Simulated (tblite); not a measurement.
**Geometry relaxation, with input and output: PH3 (charge +1)**

PH3, charge +1, multiplicity 2, computed with GFN2-xTB geometry optimisation, gas phase (tblite 0.8.0).

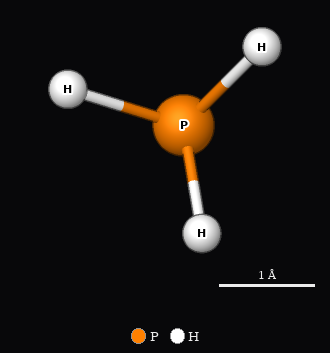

*The input geometry (ball-and-stick view, seen on its broad side).*

### Input
```
{"job": {"kind": "relax", "xc": "GFN2-xTB", "basis": "xTB"}, "charge": 1, "multiplicity": 2}
P      0.011700    -0.002100     0.568400
H     -0.480800     1.107000    -0.241500
H      1.214400    -0.139700    -0.184400
H     -0.704500    -0.946100    -0.237100
```

The first line tells a small driver script what to run in tblite; the rest is the geometry in Å.

Run on 1 CPU thread, shared host.

Command:
```bash
OMP_NUM_THREADS=1 python <driver script> task.json out
```

### Output
```
step      E/eV     max force
  0     -94.68775    3.638
  1     -94.90846    2.567
  2     -95.21038    1.652
  3     -95.31021    1.245
  4     -95.42786    0.158
  5     -95.42888    0.096
  6     -95.42943    0.054
  7     -95.42960    0.026
  8     -95.42962    0.015
  9     -95.42964    0.014
 10     -95.42966    0.018
 11     -95.42968    0.020
 12     -95.42969    0.012
 13     -95.42969    0.003
```

### Trajectory as extended XYZ (Å, eV, eV/Å), 14 frames, from step=0 to step=13
```
4
Properties=species:S:1:pos:R:3:forces:R:3 step=0 energy=-94.68775
P     0.0117   -0.0021    0.5684   -0.2560   0.3020  -3.6160
H    -0.4808    1.1070   -0.2415    0.0350   0.0730   1.3490
H     1.2144   -0.1397   -0.1844    0.3910  -0.0460   1.0960
H    -0.7045   -0.9461   -0.2371   -0.1700  -0.3290   1.1710
4
Properties=species:S:1:pos:R:3:forces:R:3 step=1 energy=-94.90846
P     0.0081    0.0022    0.5167   -0.1500   0.2170  -2.5530
H    -0.4803    1.1080   -0.2222   -0.0980   0.3610   0.9450
H     1.2200   -0.1403   -0.1688    0.5820  -0.0570   0.7950
H    -0.7069   -0.9508   -0.2204   -0.3340  -0.5210   0.8130
4
Properties=species:S:1:pos:R:3:forces:R:3 step=2 energy=-95.21038
P    -0.0004    0.0143    0.3739    0.3860  -0.4470   0.0230
H    -0.4852    1.1267   -0.1693   -0.6220   1.5200  -0.1820
H     1.2511   -0.1434   -0.1244    0.9600  -0.0830   0.1430
H    -0.7246   -0.9786   -0.1748   -0.7240  -0.9900   0.0160
4
Properties=species:S:1:pos:R:3:forces:R:3 step=3 energy=-95.31021
P     0.0031    0.0107    0.3271    0.1780  -0.2310   0.1740
H    -0.4967    1.1571   -0.1549   -0.4630   1.1470  -0.1400
H     1.2760   -0.1457   -0.1074    0.8880  -0.0820   0.0180
H    -0.7416   -1.0030   -0.1594   -0.6030  -0.8330  -0.0510
4
Properties=species:S:1:pos:R:3:forces:R:3 step=4 energy=-95.42786
P     0.0079    0.0052    0.2137   -0.0910   0.0550   0.1170
H    -0.5282    1.2405   -0.1182    0.0320  -0.0220  -0.0250
H     1.3518   -0.1529   -0.0676    0.0680   0.0000  -0.0530
H    -0.7906   -1.0737   -0.1226   -0.0090  -0.0330  -0.0380
4
Properties=species:S:1:pos:R:3:forces:R:3 step=5 energy=-95.42888
P     0.0066    0.0059    0.2237   -0.0340   0.0170   0.0880
H    -0.5262    1.2359   -0.1214    0.0020   0.0420  -0.0250
H     1.3485   -0.1525   -0.0711    0.0650   0.0020  -0.0340
H    -0.7881   -1.0703   -0.1258   -0.0330  -0.0610  -0.0300
4
Properties=species:S:1:pos:R:3:forces:R:3 step=6 energy=-95.42943
P     0.0056    0.0064    0.2317    0.0080  -0.0120   0.0390
H    -0.5252    1.2345   -0.1240   -0.0040   0.0510  -0.0160
H     1.3478   -0.1522   -0.0739    0.0220   0.0070  -0.0110
H    -0.7874   -1.0696   -0.1284   -0.0260  -0.0460  -0.0130
4
Properties=species:S:1:pos:R:3:forces:R:3 step=7 energy=-95.42960
P     0.0052    0.0063    0.2349    0.0100  -0.0140   0.0040
H    -0.5251    1.2353   -0.1251    0.0050   0.0250  -0.0040
H     1.3485   -0.1520   -0.0750   -0.0080   0.0100   0.0000
H    -0.7878   -1.0705   -0.1294   -0.0080  -0.0200  -0.0010
4
Properties=species:S:1:pos:R:3:forces:R:3 step=8 energy=-95.42962
P     0.0053    0.0061    0.2349   -0.0010  -0.0070  -0.0030
H    -0.5251    1.2362   -0.1251    0.0120   0.0070   0.0000
H     1.3488   -0.1519   -0.0749   -0.0120   0.0090   0.0010
H    -0.7882   -1.0713   -0.1294    0.0010  -0.0090   0.0020
4
Properties=species:S:1:pos:R:3:forces:R:3 step=9 energy=-95.42964
P     0.0053    0.0059    0.2347   -0.0080  -0.0020  -0.0040
H    -0.5248    1.2366   -0.1251    0.0140  -0.0010   0.0020
H     1.3488   -0.1517   -0.0749   -0.0100   0.0080   0.0000
H    -0.7884   -1.0718   -0.1293    0.0030  -0.0050   0.0020
4
Properties=species:S:1:pos:R:3:forces:R:3 step=10 energy=-95.42966
P     0.0050    0.0056    0.2344   -0.0160   0.0050  -0.0040
H    -0.5241    1.2373   -0.1250    0.0150  -0.0100   0.0040
H     1.3484   -0.1511   -0.0748   -0.0040   0.0060  -0.0020
H    -0.7885   -1.0727   -0.1292    0.0060   0.0000   0.0020
4
Properties=species:S:1:pos:R:3:forces:R:3 step=11 energy=-95.42968
P     0.0044    0.0052    0.2343   -0.0180   0.0090  -0.0030
H    -0.5228    1.2378   -0.1250    0.0110  -0.0130   0.0040
H     1.3477   -0.1502   -0.0749    0.0010   0.0020  -0.0020
H    -0.7885   -1.0737   -0.1290    0.0060   0.0030   0.0020
4
Properties=species:S:1:pos:R:3:forces:R:3 step=12 energy=-95.42969
P     0.0038    0.0050    0.2344   -0.0100   0.0060  -0.0010
H    -0.5216    1.2380   -0.1250    0.0040  -0.0080   0.0020
H     1.3470   -0.1495   -0.0751    0.0030   0.0000  -0.0010
H    -0.7883   -1.0744   -0.1290    0.0030   0.0030   0.0010
4
Properties=species:S:1:pos:R:3:forces:R:3 step=13 energy=-95.42969
P     0.0036    0.0050    0.2345   -0.0020   0.0020   0.0000
H    -0.5213    1.2378   -0.1250    0.0010  -0.0020   0.0000
H     1.3468   -0.1494   -0.0752    0.0010   0.0000   0.0000
H    -0.7882   -1.0744   -0.1290    0.0010   0.0010   0.0000
```

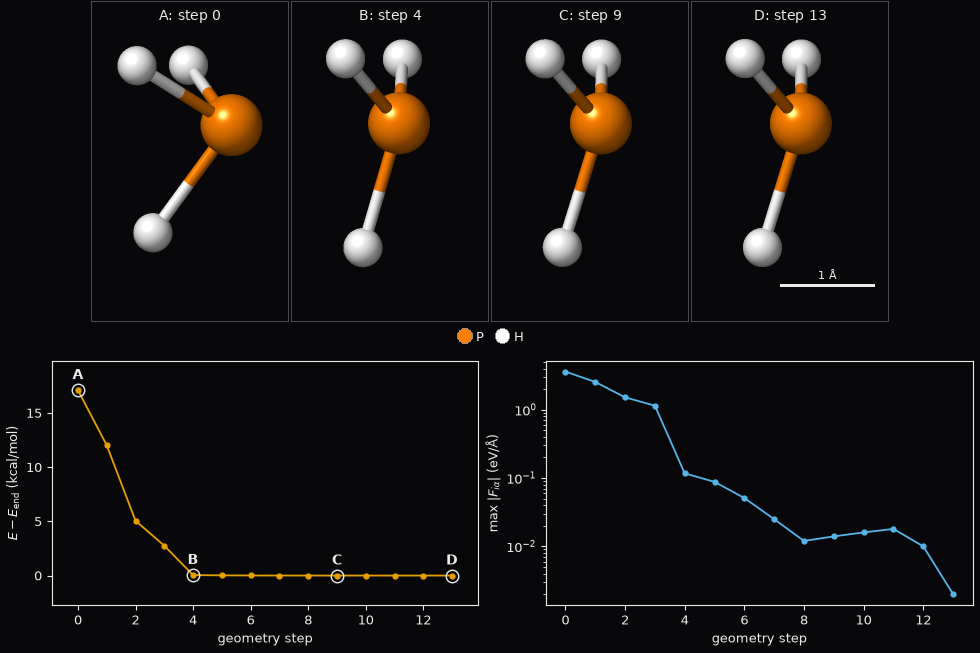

*Frames of the relaxation (ball-and-stick view, seen at an oblique angle) above the curves, on which the letters mark them (steps are counted from 0).*

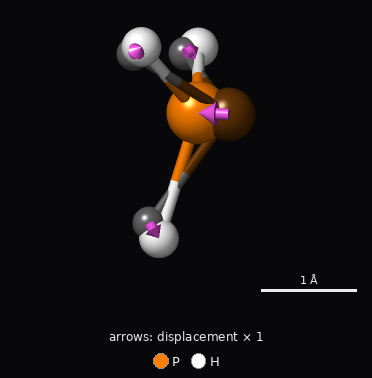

*Start (faint) and end (solid) with the displacements as pink arrows, at true length (ball-and-stick view, seen at an oblique angle). The two geometries are laid on each other by the best rigid fit.*

P1 moves most after the best rigid fit: 0.33 Å. By element the largest moves are P 0.33 Å, H 0.19 Å. Among the contacts that change: P1–H2 1.459 → 1.387 Å, P1–H3 1.426 → 1.387 Å. Among the angles that change: H2–P1–H4 91.1° → 114.1°, H2–P1–H3 93.7° → 114.0°. After 13 geometry steps the energy has fallen by 17.1 kcal/mol. The largest force component goes from 3.6 to 0.002 eV/Å. (Atoms are counted from 1 in the order of the input.)

### Summary

| quantity | value |
| --- | --- |
| outcome | converged |
| total energy | −95.4297 eV |
| peak memory | 0.38 GiB |

A run of the GFN2-xTB geometry optimisation behind this (4 atoms in its input) needed 0.04 s of wall time on one thread of Intel Xeon Platinum 8259CL. The machine was shared with other jobs, which can slow a run.
